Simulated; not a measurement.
Cd2SbAs3: single-point calculation

- system: Cd2SbAs3 (6 atoms in the cell)
- method: DFT, r2SCAN+rVV10, plane waves, PAW, no spin polarisation

The structure was built on a prototype by a generator; it need not be a known phase. The geometry comes from this level: r2scan-rvv10. Figures and captions count atoms from 1; the log counts them from 0 in places.

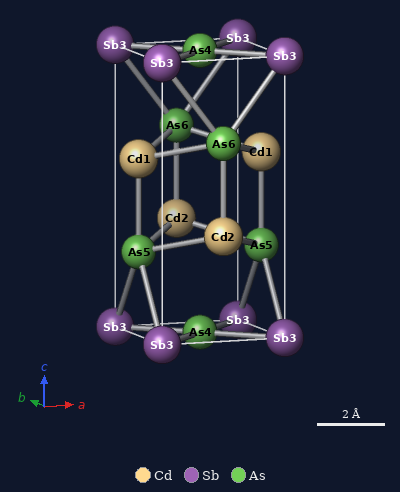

*The input geometry (ball-and-stick view of the cell of the calculation, seen slightly off an axis; atoms are numbered from 1 in the order of the input). An atom can appear more than once, as a periodic image.*

Input
```yaml
crystal:
  lattice:
    - [3.9607795284, 0.0, 0.0]
    - [0.0, 3.9607795284, 0.0]
    - [0.0, 0.0, 8.5898330978]
  atoms:
    - { symbol: Cd, position: [0.0, 0.5, 0.6279582887] }
    - { symbol: Cd, position: [0.5, 0.0, 0.3720417113] }
    - { symbol: Sb, position: [0.0, 0.0, 0.0] }
    - { symbol: As, position: [0.5, 0.5, 0.0] }
    - { symbol: As, position: [0.0, 0.5, 0.2979029406] }
    - { symbol: As, position: [0.5, 0.0, 0.7020970594] }
kpoints:
  mp_grid: { grid: [8, 8, 4] }
  band_path:
    path:
      - [0.0, 0.0, 0.0]
      - [0.0, 0.5, 0.0]
      - [0.5, 0.5, 0.0]
      - [0.0, 0.0, 0.5]
      - [0.0, 0.5, 0.5]
      - [0.5, 0.5, 0.5]
    npoints: 1
hamiltonian:
  xc: r2scan
  dispersion: rvv10
scf:
  occupations: { method: fermi_dirac, width: 0.03 }
  n_extra_bands: 5
output:
  forces: true
  stress: true
  eigenvalues: true
```

Machine: 2 threads of Intel Xeon (Sapphire Rapids), 32 GiB of memory available, shared host.

Launched with:
```bash
dft run input.yaml --threads 2 --pin off --max-ram 2211MiB --backend cpu --events-out ev --progress --plain --runs-dir out
```

The program's output
```
scf.n_extra_bands = 5 over 50 filled bands (N_el = 100.0): the run solves 55 bands
Engine: dft, x86_64-unknown-linux-gnu
Pseudopotentials: kind: paw
Pseudopotential: Cd, paw, valence charge 20, recommended cutoff 500 eV (meta_gga), Cd.paw
Pseudopotential: Sb, paw, valence charge 15, recommended cutoff 500 eV (meta_gga), Sb.paw
Pseudopotential: As, paw, valence charge 15, recommended cutoff 500 eV (meta_gga), As.paw
Functional definition: r2SCAN+rVV10
  parameter k0 = 0.174
  parameter k1 = 0.065
  parameter a1 = 4.9479
  exchange = r2scan_x(k0 = k0, k1 = k1, a1 = a1)
  correlation = r2scan_c + rvv10(11.95, 0.0093)
Crystal: 6 atoms, lattice volume = 134.755 Å³
Basis set: ecut = 500 eV, 3431 PW (Γ), exchange–correlation on 144×144×288 points (64 copies of the dense FFT grid, shifted against one another)
Bands: 55, of which v1, the nominal top of the filled ones, is band 50 counted from 1 (49 counted from 0)
Symmetry: 8 space group operations
Space group: P-4m2 (ITA 115), of the structure as read, at distance tolerance 5.1e-5 Å
k-points: 45 of 256 (time reversal used)
Non-local potential: Cd, projectors of the file, l = 0: 3, l = 1: 2, l = 2: 2, l = 3: 1
Non-local potential: Sb, projectors of the file, l = 0: 2, l = 1: 2, l = 2: 2, l = 3: 2
Non-local potential: As, projectors of the file, l = 0: 2, l = 1: 2, l = 2: 3, l = 3: 1
PAW form: soft (Blöchl's): semilocal exchange-correlation on the pseudo side does not see the compensation charge
rVV10 density: all electrons in the spheres
PAW frozen core: Cd, regenerated for the run's functional (the file was generated under x = pbe(κ = 0.804, μ = 0.2195149727645171), c = pbe(β = 0.06672455060314922))
PAW frozen core: Sb, regenerated for the run's functional (the file was generated under x = pbe(κ = 0.804, μ = 0.2195149727645171), c = pbe(β = 0.06672455060314922))
PAW frozen core: As, regenerated for the run's functional (the file was generated under x = pbe(κ = 0.804, μ = 0.2195149727645171), c = pbe(β = 0.06672455060314922))
PAW one-centre angular grid: Cd, 590 points (default); XC on 160 Gauss nodes
PAW one-centre angular grid: Sb, 590 points (default); XC on 160 Gauss nodes
PAW one-centre angular grid: As, 590 points (default); XC on 160 Gauss nodes
Initial density: superposition of atomic densities (neutral atoms: chi_scale 0, normalization atom), corrected by the library's trained network
Initial wavefunctions: pseudopotential atomic-orbital guess
Functional: x = r2scan, c = r2scan + rvv10(b = 11.95, C = 0.0093); τ floored in thin density (d = 2e-4 eV/Å³)
SCF iter   1: F=—  HF=-37618.396740 eV  |F-HF|=—  |Δ(HF+E_count)|=         —  Δρ=7.07e-3  dr2=1.65e-1  dr2_τ=1.98e-2  ethr=1.77e-3  ⟨swp⟩=6.1  Hψ=8801  notcnv=0
preconditioner: auto → Kerker (q_TF=auto, 2.596 Å⁻¹)  [metal: Δε(μ)=0.012 eV  Ē_g=9.087 eV  σ=0.030 eV  W_gap=0.10  n_scr=38 (ndim 8)  ℏωp=21.2 eV  f_vac=0.000  D(μ)=2.95/eV (n_scr^D=16)]
SCF iter   2: F=—  HF=-37618.420906 eV  |F-HF|=—  |Δ(HF+E_count)|=   2.42e-2  Δρ=4.39e-3  dr2=5.76e-2  dr2_τ=9.61e-4  ethr=1.65e-4  ⟨swp⟩=2.1  Hψ=4194  notcnv=0  defer=6
SCF iter   3: F=—  HF=-37618.417593 eV  |F-HF|=—  |Δ(HF+E_count)|=   3.31e-3  Δρ=1.54e-3  dr2=8.49e-3  dr2_τ=8.48e-5  ethr=5.76e-5  ⟨swp⟩=2.2  Hψ=2802  notcnv=0  defer=6
SCF iter   4: F=—  HF=-37618.416965 eV  |F-HF|=—  |Δ(HF+E_count)|=   6.28e-4  Δρ=6.09e-4  dr2=5.61e-4  dr2_τ=1.31e-5  ethr=8.49e-6  ⟨swp⟩=2.0  Hψ=4352  notcnv=0  defer=6
SCF iter   5: F=—  HF=-37618.417165 eV  |F-HF|=—  |Δ(HF+E_count)|=   2.00e-4  Δρ=1.88e-4  dr2=1.24e-4  dr2_τ=1.27e-6  ethr=5.61e-7  ⟨swp⟩=2.0  Hψ=3384  notcnv=0  defer=6
SCF iter   6: F=—  HF=-37618.417178 eV  |F-HF|=—  |Δ(HF+E_count)|=   1.25e-5  Δρ=7.38e-5  dr2=1.25e-5  dr2_τ=2.15e-7  ethr=1.24e-7  ⟨swp⟩=2.0  Hψ=4367  notcnv=0  defer=6
SCF iter   7: F=—  HF=-37618.417193 eV  |F-HF|=—  |Δ(HF+E_count)|=   1.54e-5  Δρ=3.76e-5  dr2=3.77e-6  dr2_τ=5.85e-8  ethr=1.25e-8  ⟨swp⟩=2.0  Hψ=4368  notcnv=0  defer=6
SCF iter   8: F=—  HF=-37618.417193 eV  |F-HF|=—  |Δ(HF+E_count)|=   1.87e-7  Δρ=1.22e-5  dr2=6.29e-7  dr2_τ=4.20e-9  ethr=3.77e-9  ⟨swp⟩=2.0  Hψ=4367  notcnv=0  defer=6
SCF iter   9: F=-37618.417193 eV  HF=-37618.417193 eV  |F-HF|=6.23e-8  |Δ(HF+E_count)|=   8.62e-8  Δρ=4.63e-6  dr2=8.68e-8  dr2_τ=1.63e-9  ethr=1.00e-10  ⟨swp⟩=3.7  Hψ=9471  notcnv=0
SCF 1 converged in 9 iterations: F = -37618.417193 eV  dr2 = 8.68e-8
  greatest PAW one-centre occupation: 1.001 electrons in one spin orbital (limit 2), on the Cd atom at site 0 (counted from 0), in its partial waves of l = 1
NSCF: frozen V_eff on 6 k-points
SCF converged after 9 iterations
Free energy (F): -37618.417193 eV
Harris-Foulkes:  -37618.417193 eV  (|F-HF|=6.23e-8)
Internal energy: -37618.408921 eV  (E = F + TS)
E sigma→0 (E₀):  -37618.413057 eV
Entropy (-TS):   -0.008273 eV (-1.379 meV/atom)
Fermi energy:    11.679387 eV
--- Per-component energies (eV) ---
  E_band       = -1741.053973
  E_kinetic    = 1524.933526
  E_local      = -12646.865895  (includes V_loc(G=0)·N_el)
  E_nonlocal   = -1580.886102
  E_hartree    = 6357.603810
  E_xc         = -677.248123
  E_vxc        = -845.664208  (∫ρ·V_xc dr)
  E_paw        = -18353.414458  (= ΣΔE_a)
  E_vpaw       = -962.802912  (= ΣTr[D̂ρ^β])
  E_aug_tail   = -0.000003  (compensation charges beyond the density's cutoff)
  E_vtau       = 55.031737  (kinetic-family band-sum trace: ∫τ·v_τ [+ j·A + Jᵃ·Aᵃ] dr)
  E_ewald      = -12237.535949
  E_core_change = -4.995728  (= ΣΔE_core)
  E_smearing   = -0.008273  (= −TS)
  E_closure    = -0.000000  (closes the sum)
  Σ components = -37618.417193   (vs F -37618.417193, Δ=0.00e0)
--- Forces (eV/Å), atoms counted from 1 ---
  atom   1  Cd    -0.00000000     0.00000000    -0.03595241
  atom   2  Cd    -0.00000000     0.00000000     0.03595241
  atom   3  Sb    -0.00000000    -0.00000000     0.00000000
  atom   4  As    -0.00000000    -0.00000000    -0.00000000
  atom   5  As    -0.00000000     0.00000000     0.03347709
  atom   6  As     0.00000000    -0.00000000    -0.03347709
  max |Σ_I F_I| component: 1.03e-16 eV/Å
--- Stress (GPa, compression-positive) ---
        0.227802       0.000000       0.000000
        0.000000       0.227802       0.000000
        0.000000       0.000000      -0.039256
  P = ⅓ Tr σ = 0.1388 GPa (1.388 kbar)
--- Band table (eV; the first three rows and the last of 45) ---
  k-point 0: bands = ["-93.8166", "-93.8164", "-53.9868", "-53.9848", "-53.9584", "-53.9584", "-53.9523", "-53.9523", "-25.0324", "-25.0113", "-25.0113", "-24.9782", "-24.9668", "-24.3640", "-24.3640", "-24.3544", "-24.3544", "-24.3460", "-24.3460", "-24.3327", "-24.3326", "-24.3264", "-24.3263", "-18.6275", "-18.5961", "-18.5961", "-18.5629", "-18.5593", "-2.4779", "-0.1107", "0.2672", "2.5914", "2.7118", "2.7118", "2.7192", "2.7723", "2.7989", "2.8400", "2.8784", "2.8881", "2.8881", "5.5842", "7.8946", "7.8946", "7.9061", "8.0250", "10.8158", "10.8158", "11.1184", "11.1184", "11.6975", "12.8544", "13.1497", "13.4634", "16.9793"]
  k-point 1: bands = ["-93.8166", "-93.8164", "-53.9868", "-53.9848", "-53.9584", "-53.9584", "-53.9523", "-53.9523", "-25.0324", "-25.0113", "-25.0113", "-24.9782", "-24.9668", "-24.3640", "-24.3640", "-24.3544", "-24.3544", "-24.3460", "-24.3460", "-24.3327", "-24.3326", "-24.3264", "-24.3263", "-18.6275", "-18.5961", "-18.5961", "-18.5629", "-18.5593", "-2.4588", "-0.3022", "0.4074", "2.5929", "2.7132", "2.7132", "2.7192", "2.7708", "2.8017", "2.8784", "2.8859", "2.8859", "3.0346", "5.5988", "6.6635", "7.9224", "7.9224", "9.3653", "10.4726", "10.4726", "11.4853", "11.4853", "11.8471", "12.1009", "13.0551", "14.4507", "15.5070"]
  k-point 2: bands = ["-93.8166", "-93.8164", "-53.9868", "-53.9848", "-53.9584", "-53.9584", "-53.9523", "-53.9523", "-25.0324", "-25.0113", "-25.0113", "-24.9782", "-24.9668", "-24.3640", "-24.3640", "-24.3544", "-24.3544", "-24.3460", "-24.3460", "-24.3327", "-24.3326", "-24.3264", "-24.3263", "-18.6275", "-18.5961", "-18.5961", "-18.5629", "-18.5593", "-2.4387", "-0.4355", "0.4885", "2.5945", "2.7147", "2.7147", "2.7193", "2.7690", "2.8017", "2.8784", "2.8837", "2.8837", "3.2704", "5.6559", "6.0082", "7.9517", "7.9517", "10.1903", "10.2835", "10.2835", "11.4997", "11.6989", "11.6989", "12.0782", "13.0436", "14.4273", "15.5827"]
  k-point 44: bands = ["-93.8165", "-93.8165", "-53.9857", "-53.9857", "-53.9598", "-53.9578", "-53.9539", "-53.9519", "-25.0316", "-25.0117", "-25.0117", "-24.9784", "-24.9637", "-24.3631", "-24.3631", "-24.3549", "-24.3546", "-24.3466", "-24.3463", "-24.3334", "-24.3334", "-24.3239", "-24.3239", "-18.6164", "-18.5994", "-18.5994", "-18.5778", "-18.5428", "0.4114", "0.4114", "0.7157", "2.1496", "2.5776", "2.5933", "2.7884", "2.7884", "2.8777", "2.9733", "2.9733", "3.0232", "3.6332", "3.6332", "5.6564", "5.6564", "7.1057", "7.2220", "9.3239", "9.4148", "9.9344", "9.9344", "11.2030", "11.3286", "11.3286", "11.7443", "18.2628"]
```

Summary

- outcome: converged
- space group (tolerance 0.01 Å): P-4m2 (115)
- electrons treated: 100
- free energy: −37618.4172 eV
- Fermi energy: 11.679 eV
- band gap: none (metallic)
- pressure: 0.14 GPa
- largest force (length of the vector): 0.036 eV/Å
- wall time: 32 s (CPU time 64 s)
- peak memory: 0.94 GiB
